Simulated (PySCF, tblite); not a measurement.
# C₃H₁₃B₂NSi: geometry, infrared bands and NMR shifts

What infrared bands and NMR shifts should C₃H₁₃B₂NSi (`CB(C)BNC[SiH3]`) show?

Programs: tblite 0.8.0 and PySCF 2.14.0, with density-fitted response routines of our own. Each step states its level of theory. These are calculated values for one molecule in the gas phase, unless marked as measured. Atoms count from 0, in the outputs and in this text.

### 1 The starting structure

20 atoms, charge 0, multiplicity 1; geometry from: force field or distance geometry start.

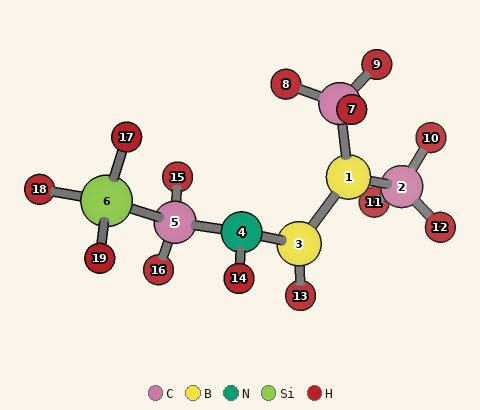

The starting geometry (carbon pink, boron yellow, nitrogen teal, silicon green, hydrogen red), atoms numbered.

### 2 Geometry optimisation with GFN2-xTB

What the job is given:

```
{"job": {"kind": "relax", "xc": "GFN2-xTB", "basis": "xTB"}, "charge": 0, "multiplicity": 1}
C     -1.571700     0.411600     1.435600
B     -1.698900    -0.304100     0.012100
C     -2.899500    -1.288600    -0.299000
B     -0.525500    -0.043000    -1.140600
N      0.718400     0.766700    -0.781200
C      1.815600    -0.128200    -0.433300
Si     3.288300     0.883600     0.140500
H     -1.573200     1.519200     1.295100
H     -0.630500     0.107300     1.934200
H     -2.439300     0.135800     2.091400
H     -3.599700    -1.355900     0.563600
H     -2.521700    -2.300500    -0.533000
H     -3.475100    -0.897900    -1.168400
H     -0.551600    -0.683700    -2.133200
H      0.984100     1.291900    -1.657100
H      1.526400    -0.793400     0.423500
H      2.134100    -0.740100    -1.300700
H      2.896800     1.680100     1.311300
H      4.385600    -0.020500     0.520900
H      3.732200     1.770500    -0.935700
```

On the command line:

```sh
> OMP_NUM_THREADS=1 python probes_run.py task.json out
```

This one command runs all jobs of the session in turn.

Output:

```text
step      E/eV     max force
  0    -546.89698    2.147
  1    -547.06168    0.883
  2    -547.14508    0.647
  3    -547.18131    0.585
  4    -547.21650    0.459
  5    -547.23290    0.456
  6    -547.26262    0.430
  7    -547.28719    0.452
  8    -547.31489    0.441
  9    -547.34670    0.540
 10    -547.39724    0.885
 11    -547.47973    1.229
 12    -547.59771    1.336
 13    -547.73879    1.279
 14    -547.88386    0.872
 15    -547.94515    1.024
 16    -548.02330    0.971
 17    -548.08595    0.653
 18    -548.16041    0.508
 19    -548.19433    0.614
 20    -548.23519    0.542
 21    -548.26463    0.624
 22    -548.29653    0.507
 23    -548.31736    0.457
 24    -548.33073    0.457
 25    -548.34029    0.330
 26    -548.35040    0.321
 27    -548.36044    0.297
 28    -548.37071    0.324
 29    -548.38101    0.328
 30    -548.39191    0.319
 31    -548.40363    0.377
 32    -548.41455    0.361
 33    -548.42518    0.253
 34    -548.43412    0.218
 35    -548.44200    0.313
 36    -548.44865    0.294
 37    -548.45601    0.328
 38    -548.46399    0.222
 39    -548.47136    0.173
 40    -548.47598    0.200
 41    -548.47947    0.152
 42    -548.48268    0.133
 43    -548.48563    0.152
 44    -548.48832    0.137
 45    -548.49098    0.137
 46    -548.49391    0.133
 47    -548.49721    0.155
 48    -548.50081    0.179
 49    -548.50456    0.168
 50    -548.50814    0.123
 51    -548.51114    0.116
 52    -548.51347    0.102
 53    -548.51539    0.117
 54    -548.51718    0.097
 55    -548.51891    0.089
 56    -548.52058    0.093
 57    -548.52234    0.096
 58    -548.52432    0.114
 59    -548.52639    0.097
 60    -548.52821    0.084
 61    -548.52971    0.081
 62    -548.53123    0.088
 63    -548.53314    0.114
 64    -548.53512    0.111
 65    -548.53685    0.095
 66    -548.53823    0.082
 67    -548.53954    0.072
 68    -548.54072    0.073
 69    -548.54169    0.073
 70    -548.54252    0.061
 71    -548.54351    0.079
 72    -548.54479    0.099
 73    -548.54610    0.102
 74    -548.54727    0.082
 75    -548.54844    0.089
 76    -548.54993    0.110
 77    -548.55182    0.110
 78    -548.55370    0.114
 79    -548.55539    0.125
 80    -548.55719    0.130
 81    -548.56004    0.123
 82    -548.56392    0.143
 83    -548.56674    0.092
 84    -548.56814    0.076
 85    -548.56913    0.088
 86    -548.57025    0.112
 87    -548.57229    0.128
 88    -548.57568    0.110
 89    -548.57850    0.103
 90    -548.58065    0.113
 91    -548.58201    0.099
 92    -548.58331    0.096
 93    -548.58451    0.062
 94    -548.58535    0.048
 95    -548.58585    0.056
 96    -548.58629    0.061
 97    -548.58660    0.049
 98    -548.58690    0.043
 99    -548.58713    0.028
100    -548.58728    0.034
101    -548.58741    0.037
102    -548.58756    0.033
103    -548.58770    0.027
104    -548.58781    0.022
105    -548.58788    0.021
106    -548.58795    0.021
107    -548.58804    0.019
108    -548.58814    0.024
109    -548.58825    0.023
110    -548.58838    0.029
111    -548.58858    0.034
112    -548.58885    0.034
113    -548.58911    0.029
114    -548.58929    0.024
115    -548.58938    0.020
116    -548.58946    0.017
117    -548.58955    0.023
118    -548.58966    0.026
119    -548.58980    0.025
120    -548.58997    0.029
121    -548.59018    0.034
122    -548.59043    0.049
123    -548.59068    0.057
124    -548.59090    0.043
125    -548.59109    0.033
126    -548.59127    0.035
127    -548.59146    0.037
128    -548.59162    0.038
129    -548.59172    0.029
130    -548.59179    0.030
131    -548.59185    0.021
132    -548.59190    0.016
133    -548.59195    0.015
134    -548.59200    0.020
135    -548.59205    0.024
136    -548.59212    0.024
137    -548.59221    0.027
138    -548.59232    0.018
139    -548.59240    0.017
140    -548.59245    0.014
141    -548.59249    0.014
142    -548.59253    0.014
143    -548.59258    0.014
144    -548.59265    0.017
145    -548.59271    0.013
146    -548.59275    0.013
147    -548.59279    0.011
148    -548.59282    0.014
149    -548.59286    0.012
150    -548.59289    0.011
151    -548.59291    0.012
152    -548.59293    0.011
153    -548.59296    0.012
154    -548.59300    0.017
155    -548.59306    0.018
156    -548.59314    0.020
157    -548.59323    0.023
158    -548.59332    0.020
159    -548.59338    0.015
160    -548.59342    0.010
161    -548.59346    0.013
162    -548.59348    0.012
163    -548.59350    0.015
164    -548.59353    0.013
165    -548.59355    0.012
166    -548.59357    0.016
167    -548.59358    0.015
168    -548.59360    0.010
169    -548.59360    0.006
```

Step by step: (not every step is listed)

| step | energy from step 0 (eV) | largest force (eV/Å) |
| --- | --- | --- |
| 0 | 0.0000 | 2.1474 |
| 1 | -0.1647 | 0.8826 |
| 2 | -0.2481 | 0.6474 |
| 3 | -0.2843 | 0.5847 |
| 4 | -0.3195 | 0.4594 |
| 5 | -0.3359 | 0.4559 |
| 6 | -0.3656 | 0.4297 |
| 7 | -0.3902 | 0.4523 |
| 8 | -0.4179 | 0.4406 |
| 23 | -1.4204 | 0.4567 |
| 38 | -1.5670 | 0.2219 |
| 53 | -1.6184 | 0.1174 |
| 68 | -1.6437 | 0.0728 |
| 83 | -1.6698 | 0.0925 |
| 98 | -1.6899 | 0.0428 |
| 113 | -1.6921 | 0.0287 |
| 128 | -1.6946 | 0.0379 |
| 143 | -1.6956 | 0.0145 |
| 158 | -1.6963 | 0.0201 |
| 164 | -1.6966 | 0.0130 |
| 165 | -1.6966 | 0.0122 |
| 166 | -1.6966 | 0.0157 |
| 167 | -1.6966 | 0.0154 |
| 168 | -1.6966 | 0.0100 |
| 169 | -1.6966 | 0.0059 |

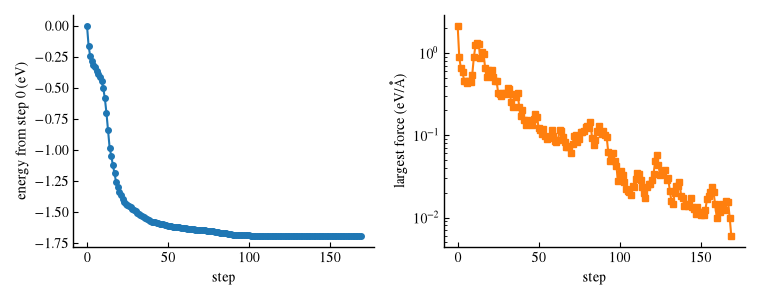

Energy and force, step by step.

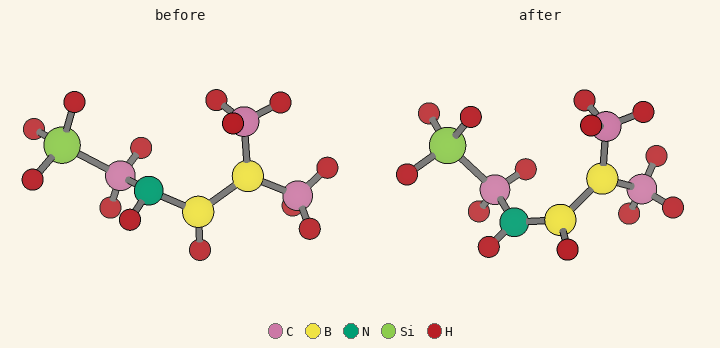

The geometry before (left) and after (right).

Close pairs (by a distance rule), those that changed most:

| bond | before (Å) | after (Å) | change (Å) |
| --- | --- | --- | --- |
| B3–N4 | 1.527 | 1.384 | -0.143 |
| N4–H14 | 1.055 | 1.010 | -0.045 |
| C5–Si6 | 1.877 | 1.910 | +0.034 |
| C0–H9 | 1.122 | 1.089 | -0.033 |
| C5–H15 | 1.123 | 1.091 | -0.031 |
| C0–H7 | 1.116 | 1.088 | -0.028 |
| C2–H10 | 1.113 | 1.089 | -0.024 |
| C2–H12 | 1.113 | 1.091 | -0.022 |

The next job starts from the end point, and lists it.

### 3 Vibrational analysis with GFN2-xTB

What the job is given:

```
{"job": {"kind": "ir", "xc": "GFN2-xTB", "basis": "xTB"}, "charge": 0, "multiplicity": 1}
C     -1.551759     0.692607     1.396870
B     -1.443394    -0.075634     0.011788
C     -2.211781    -1.461832    -0.067151
B     -0.606191     0.553813    -1.280533
N      0.738745     0.307550    -1.494843
C      1.620015    -0.471071    -0.643979
Si     2.806532     0.665943     0.329987
H     -1.424357     1.770719     1.319100
H     -0.749085     0.333432     2.044084
H     -2.482513     0.498477     1.928474
H     -2.357429    -1.942055     0.899650
H     -1.755817    -2.185398    -0.740964
H     -3.207715    -1.261703    -0.466118
H     -1.117336     1.246567    -2.092654
H      1.240283     0.720347    -2.268675
H      0.998297    -1.048233     0.042560
H      2.179120    -1.190940    -1.253188
H      2.019297     1.593165     1.139617
H      3.679668    -0.154696     1.171991
H      3.620271     1.419619    -0.629960
```

Output:

```text
mode    cm-1     km/mol
  1      39.7      0.05
  2      40.8      0.04
  3      64.8      0.61
  4      92.2      0.41
  5     109.1      0.89
  6     112.5      1.69
  7     125.8      0.98
  8     224.2      0.19
  9     293.6      0.12
 10     313.3      0.07
 11     367.2      6.89
 12     482.5      2.74
 13     503.9     32.60
 14     539.5     48.90
 15     616.3      8.36
 16     628.6      6.62
 17     704.8      0.58
 18     731.1     23.52
 19     765.2     82.36
 20     781.4     29.70
 21     788.6    301.07
 22     792.8    339.77
 23     809.4    257.10
 24     836.7     58.68
 25     859.2     11.48
 26     867.8      7.36
 27     949.3     12.54
 28    1080.6     75.03
 29    1091.0     90.73
 30    1125.5     30.69
 31    1176.3     18.79
 32    1260.0      2.80
 33    1332.4     28.39
 34    1377.9     19.16
 35    1384.6      7.96
 36    1452.2     79.29
 37    1464.9      5.16
 38    1490.0      3.37
 39    1491.7      1.07
 40    1504.5      3.24
 41    1508.6      1.09
 42    2240.4    325.30
 43    2259.5    315.81
 44    2290.8    262.64
 45    2510.4    229.22
 46    2901.5     69.73
 47    2977.1     24.16
 48    2979.8     25.01
 49    2987.1     46.97
 50    3003.7      8.20
 51    3009.4    104.59
 52    3017.7     29.91
 53    3021.6     37.50
 54    3412.1      8.06
```

Which atoms move in the most intense modes:

| cm⁻¹ | km/mol | atoms |
| --- | --- | --- |
| 789 | 301.1 | H19 40 %, H18 28 %, H17 19 % |
| 793 | 339.8 | H17 29 %, H19 12 % |
| 809 | 257.1 | H13 16 %, H16 14 %, C5 12 %, H15 10 % |
| 2240 | 325.3 | H19 96 % |
| 2260 | 315.8 | H18 97 % |
| 2291 | 262.6 | H17 97 % |
| 2510 | 229.2 | H13 92 % |
| 3009 | 104.6 | H9 49 %, H10 33 % |

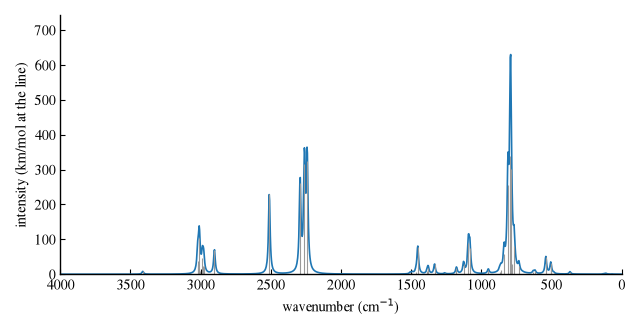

The infrared spectrum from these modes, unscaled. Lines are broadened to a width of 14 cm⁻¹ (Lorentzian).

### 4 Shielding tensors: PBE0/pcSseg-1

Settings changed since step 3:

```diff
@@ -1,2 +1,2 @@
-{"job": {"kind": "ir", "xc": "GFN2-xTB", "basis": "xTB"}, "charge": 0, "multiplicity": 1}
+{"job": {"kind": "nmr", "xc": "PBE0", "basis": "pcSseg-1"}, "charge": 0, "multiplicity": 1}
 C     -1.551759     0.692607     1.396870
```

Level: GIAO PBE0/pcSseg-1 NMR shielding, non-relativistic, gas phase.

Output:

```text
coarse grid: 16176 points
cycle   1  E = -515.5453163866  dE =  3.479e-01  |g| = 5.066e-01  |ddm| = 3.779e+00
cycle   2  E = -515.5433187731  dE =  1.998e-03  |g| = 5.257e-01  |ddm| = 1.032e+00
cycle   3  E = -515.6168388527  dE = -7.352e-02  |g| = 5.055e-02  |ddm| = 5.524e-01
cycle   4  E = -515.6172623311  dE = -4.235e-04  |g| = 3.038e-02  |ddm| = 6.436e-02
cycle   5  E = -515.6174653470  dE = -2.030e-04  |g| = 7.740e-03  |ddm| = 2.503e-02
cycle   6  E = -515.6174792041  dE = -1.386e-05  |g| = 1.258e-03  |ddm| = 7.645e-03
cycle   7  E = -515.6174796479  dE = -4.439e-07  |g| = 2.917e-04  |ddm| = 1.791e-03
final grid: 148800 points
cycle   8  E = -515.6512079926  dE = -3.793e-05  |g| = 8.772e-03  |ddm| = 2.708e-02
cycle   9  E = -515.6511988257  dE =  9.167e-06  |g| = 1.084e-02  |ddm| = 1.658e-02
cycle  10  E = -515.6512270028  dE = -2.818e-05  |g| = 1.359e-03  |ddm| = 9.117e-03
cycle  11  E = -515.6512274357  dE = -4.329e-07  |g| = 2.312e-04  |ddm| = 1.146e-03
cycle  12  E = -515.6512274469  dE = -1.122e-08  |g| = 5.834e-05  |ddm| = 2.292e-04
cycle  13  E = -515.6512274478  dE = -8.827e-10  |g| = 1.652e-05  |ddm| = 7.699e-05
converged SCF energy = -515.6512274478

GIAO shielding tensors (ppm)
atom      isotropic    diamagn.    paramagn.     s11        s22        s33       span
  0 C      167.661     253.671     -86.011    144.355    173.257    185.369     41.014
  1 B       -4.208     192.374    -196.582    -95.591    -49.418    132.384    227.976
  2 C      167.629     252.443     -84.814    145.305    174.405    183.176     37.871
  3 B       53.706     197.280    -143.574     -1.099     44.717    117.501    118.599
  4 N      133.501     320.887    -187.386     26.975    165.360    208.169    181.193
  5 C      148.272     251.621    -103.349    126.516    129.338    188.962     62.446
  6 Si     418.040     880.154    -462.114    379.765    409.190    465.165     85.400
  7 H       30.058      32.328      -2.270     26.464     29.428     34.282      7.818
  8 H       31.165      33.045      -1.879     27.591     30.077     35.827      8.236
  9 H       30.545      30.671      -0.125     26.737     29.528     35.371      8.634
 10 H       30.511      31.362      -0.851     27.713     29.637     34.182      6.468
 11 H       30.170      31.847      -1.677     26.929     29.155     34.426      7.496
 12 H       30.941      29.228       1.713     26.813     29.211     36.800      9.987
 13 H       26.160      31.028      -4.868     24.223     26.528     27.728      3.505
 14 H       27.241      31.919      -4.678     21.652     27.310     32.761     11.109
 15 H       29.374      34.362      -4.988     26.032     29.637     32.453      6.422
 16 H       28.621      30.209      -1.588     24.406     27.534     33.921      9.515
 17 H       27.968      30.045      -2.077     24.366     27.378     32.159      7.793
 18 H       27.842      28.749      -0.907     24.773     25.252     33.501      8.727
 19 H       27.885      28.994      -1.108     24.808     26.129     32.719      7.912
```

Wall time 33 s (1 thread of Arm Neoverse V1, shared host); peak memory 0.85 GiB.

The references, computed at this level on geometries of the same kind, shield at (ppm): ¹H TMS 31.72, ¹³C TMS 186.9, ²⁹Si TMS 349.2, ¹⁵N NH3 267.7, ¹¹B BF3·OEt2 100.1. Their shielding less the atom's gives the shift. The references are single molecules in the gas phase, so shifts against H2O, NH3, PH3, H3PO4 or CFCl3 are not on the usual liquid scales and can be off by tens of ppm. Atoms listed in one row are averaged.

| atoms | environment | σ (ppm) | δ (ppm) | δ scaled to CDCl3 |
| --- | --- | --- | --- | --- |
| C5 | sp3 CH2 bonded to N and Si | 148.3 | 38.7 | 35.8 |
| C0, C2 | methyl carbon bonded to B | 167.6 | 19.3 | 16.9 |
| H13 | hydrogen on a boron bonded to B, N | 26.16 | 5.56 | – |
| H14 | hydrogen on a nitrogen bonded to C, B | 27.24 | 4.48 | – |
| H17, H18, H19 | hydrogen on a silicon bonded to C | 27.90 | 3.82 | – |
| H15, H16 | hydrogen on an sp3 CH2 bonded to N and Si | 29.00 | 2.72 | 2.67 |
| H7, H8, H9, H10, H11, H12 | hydrogen on a methyl carbon bonded to B | 30.57 | 1.15 | 1.19 |
| B1 | boron bonded to 2 C, B | -4.2 | 104.3 | – |
| B3 | boron bonded to B, N, H | 53.7 | 46.4 | – |
| N4 | nitrogen bonded to C, B, H | 133.5 | 134.2 | – |
| Si6 | silicon bonded to C, 3 H | 418.0 | -68.9 | – |

The scaled column applies a straight-line fit of computed shieldings to shifts measured in CDCl3 (root-mean-square error 0.16 ppm for H, 1.9 ppm for C).

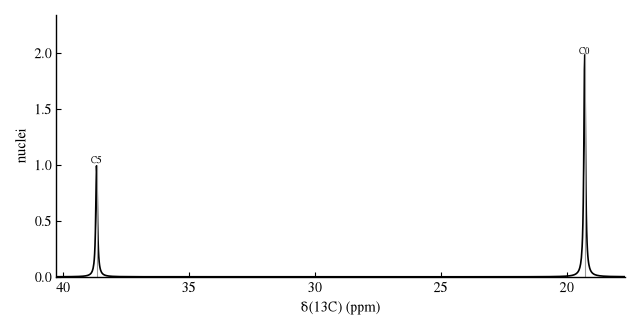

¹³C lines at the computed shifts, without couplings. Lines are broadened to a width of 0.08 ppm (Lorentzian).

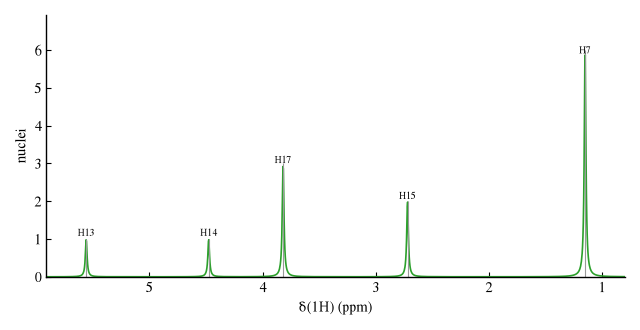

¹H lines at the computed shifts, without couplings. Lines are broadened to a width of 0.02 ppm (Lorentzian).

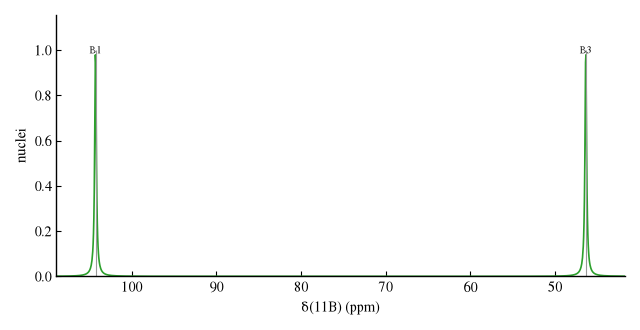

¹¹B lines at the computed shifts, without couplings. Lines are broadened to a width of 0.23 ppm (Lorentzian).

The run also stored atomic charges by several schemes (e):

| atoms | Mulliken | IAO | Hirshfeld | ESP fit |
| --- | --- | --- | --- | --- |
| C0, C2 | -0.49 | -0.56 | -0.20 | -0.74 |
| B1 | 0.10 | 0.21 | 0.14 | 0.73 |
| B3 | 0.22 | -0.05 | 0.04 | -0.17 |
| N4 | -0.51 | -0.33 | -0.16 | -0.34 |
| C5 | -0.33 | -0.41 | -0.10 | -0.22 |
| Si6 | 0.49 | 0.60 | 0.31 | 0.40 |

Mulliken charges:

C0 -0.50; B1 0.10; C2 -0.49; B3 0.22; N4 -0.51; C5 -0.33; Si6 0.49; H7 0.12; H8 0.13; H9 0.12; H10 0.11; H11 0.12; H12 0.13; H13 0.02; H14 0.20; H15 0.16; H16 0.14; H17 -0.07; H18 -0.09; H19 -0.09

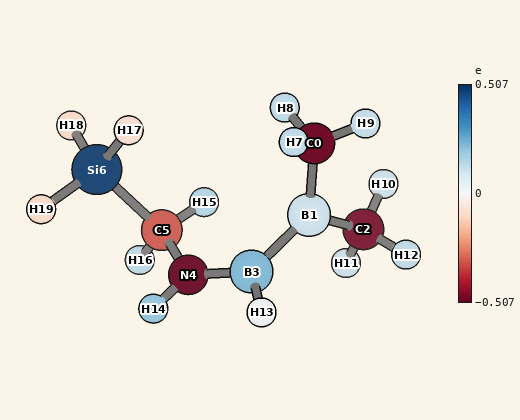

Mulliken charges, as colours on the atoms.

Mayer bond orders: C0–B1 1.04, B1–C2 1.04, B1–B3 1.00, B3–N4 1.33, N4–C5 0.94, C5–Si6 0.91.

### 5 Results

| quantity | value |
| --- | --- |
| strongest single infrared mode (GFN2-xTB) | 793 cm⁻¹, 340 km/mol |
| zero-point energy (GFN2-xTB) | 98.3 kcal/mol |
| ¹³C shifts against TMS (PBE0/pcSseg-1, means over atoms taken as alike) | 38.7, 19.3 ppm |
| ¹H shifts against TMS (PBE0/pcSseg-1, means over atoms taken as alike) | 5.56, 4.48, 3.82, 2.72, 1.15 ppm |
| ¹¹B shifts against BF3·OEt2 (PBE0/pcSseg-1) | 104.3, 46.4 ppm |
| ¹⁵N shifts against NH3 (PBE0/pcSseg-1) | 134.2 ppm |
| ²⁹Si shifts against TMS (PBE0/pcSseg-1) | -68.9 ppm |

In words: The optimisation took 169 steps and gained 1.697 eV; among the close pairs (by a distance rule), B3–N4 changed most, from 1.527 to 1.384 Å. No mode is imaginary among the 54: a minimum at this level. The strongest single mode, at 793 cm⁻¹, is spread over many atoms; the largest shares are those of H17, H19. Unscaled tight-binding wavenumbers are off by several per cent, some by more. Its intensities can rank the bands wrongly. C5 (sp3 CH2 bonded to N and Si) lies farthest downfield among carbon, at 38.7 ppm; pulled downfield by the heteroatom. At PBE0/pcSseg-1: The widest tensor belongs to B1: span 228 ppm, with a paramagnetic part of -197 ppm.
